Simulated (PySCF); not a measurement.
## Run report: Cr⁻, atomic calculation

- system: Cr⁻, configuration 1s2 2s2 2p6 3s2 3p6 3d5 4s2, multiplicity 6.
- method: unrestricted PBE0, ANO-RCC-VTZP, spin-free X2C-1e, Gaussian nucleus (PySCF)

Input:
```python
from pyscf import gto, scf, dft, mp, cc
import basis_set_exchange as bse
mol = gto.M(atom="Cr 0 0 0", charge=-1, spin=5, symmetry="D2h",
            basis=gto.basis.parse(bse.get_basis("ANO-RCC-VTZP", elements=["Cr"], fmt="nwchem")),
            nucmod="G")
mf = dft.UKS(mol, xc="PBE0").sfx2c1e()
mf.irrep_nelec = {'Ag': (6, 4), 'B1g': (1, 0), 'B2g': (1, 0), 'B3g': (1, 0), 'B1u': (2, 2), 'B2u': (2, 2), 'B3u': (2, 2)}
mf.kernel()
```

The script is an equivalent of what the driver set up; the driver started from orbitals of its own, so the log can be shorter than this script's would be, and it computed the properties (radii, ⟨L²⟩, response) afterwards. It held the occupations shell by shell, which the script's counts by irreducible representation don't always enforce.

The program's output (extracts):
```
damping factor = 0
level_shift factor = 0
DIIS = <class 'pyscf.scf.diis.CDIIS'>
diis_start_cycle = 1
diis_space = 10
diis_damp = 0
SCF conv_tol = 1e-09
SCF conv_tol_grad = None
number electrons alpha = 15  beta = 10
XC functionals = PBE0
    C. Adamo and V. Barone.,  J. Chem. Phys. 110, 6158 (1999)
    M. Ernzerhof and G. E. Scuseria.,  J. Chem. Phys. 110, 5029 (1999)
cycle= 1 E= -1050.57410409656  delta_E= -0.0116  |g|= 0.0725  |ddm|= 0.195
cycle= 2 E= -1050.57186597088  delta_E= 0.00224  |g|= 0.123  |ddm|= 0.112
cycle= 3 E= -1050.57568263501  delta_E= -0.00382  |g|= 0.00238  |ddm|= 0.0624
cycle= 4 E= -1050.57568373614  delta_E= -1.1e-06  |g|= 0.00281  |ddm|= 0.0038
cycle= 5 E= -1050.57568606016  delta_E= -2.32e-06  |g|= 3.5e-05  |ddm|= 0.00183
cycle= 6 E= -1050.57568606145  delta_E= -1.29e-09  |g|= 2.96e-06  |ddm|= 5.85e-05
cycle= 7 E= -1050.57568606149  delta_E= -3.93e-11  |g|= 3.55e-07  |ddm|= 1.84e-05
converged SCF energy = -1050.57568606149  <S^2> = 8.7707761  2S+1 = 6.0069214
```

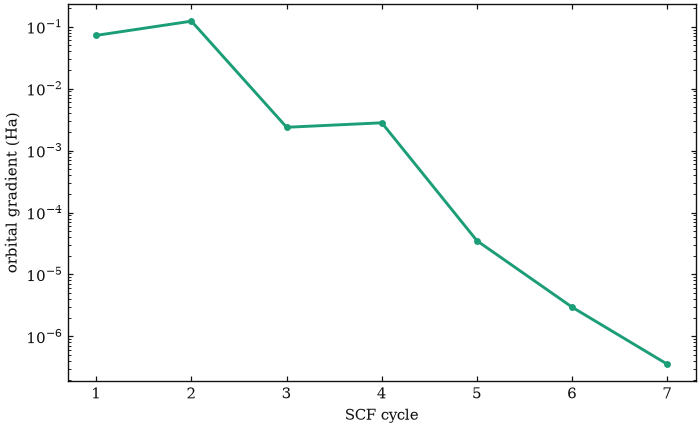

**Figure 1.** Convergence: orbital gradient against the SCF cycle. The residual falls almost steadily, with no more than small rises or pauses. It goes from 0.072 to 3.6×10⁻⁷ in 7 steps.

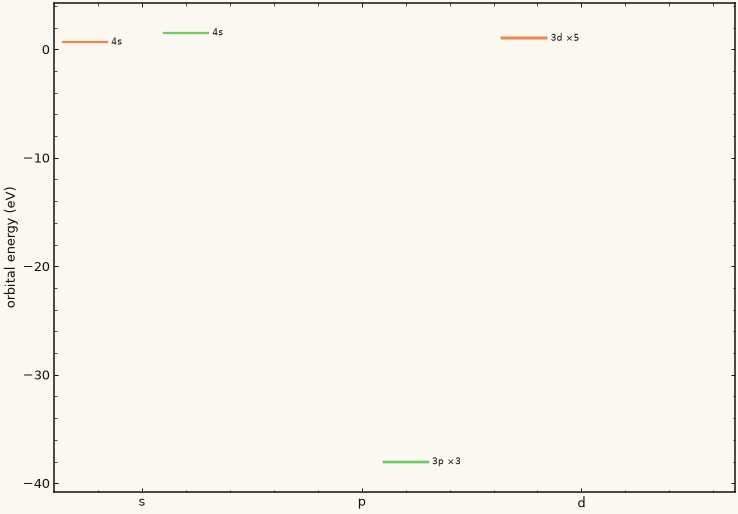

**Figure 2.** Orbital energies of the mean field, from the top down to −38.0 eV, by angular momentum, α spin at the left of each column and β at the right; ×n counts the orbitals under one label. The highest filled orbital is 4s β at 1.53 eV, the lowest empty one p α at 4.40 eV. A filled level above zero isn't a property of the atom (see the remarks).

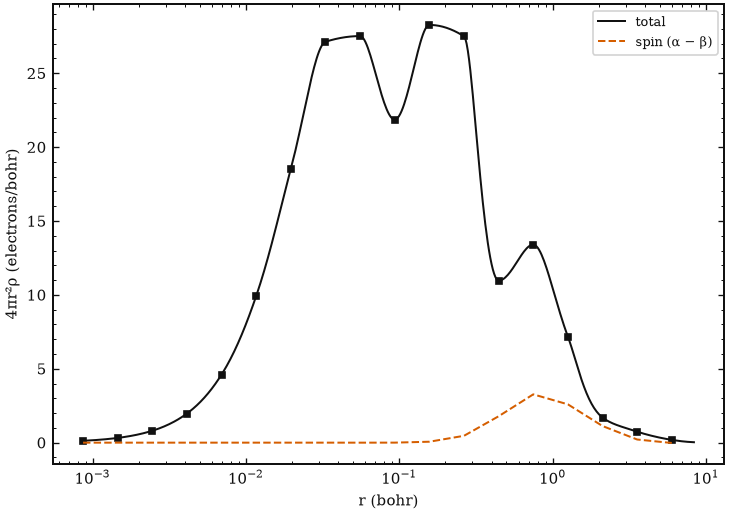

**Figure 3.** Spherically averaged radial density 4πr²ρ of the mean field and its spin part; markers are the stored points, which are sparse, and the line is a monotone interpolation between them. The largest stored value is 28.3 electrons/bohr at r = 0.16 bohr. Root-mean-square radii of the shells: 2p 0.288, 2s 0.318, 3s 0.970, 3p 1.05, 3d 1.70, 4s 4.36 bohr. That of 3d and 4s is set by the basis, since the level lies above zero.

Results in brief:

- outcome: converged; a filled orbital lies above zero
- total energy: −1050.5757 hartree
- ⟨S²⟩: 8.771
- SCF iterations: 7
- hardware: 1 CPU thread, shared host
- CPU time: 0.87 s (integrals apart)

Remarks:

The highest filled orbital (4s, 1.53 eV) lies above zero. That is common for anions, where the functional's self-interaction leaves the outer electrons unbound; only the finite basis holds them, so such levels depend on it.
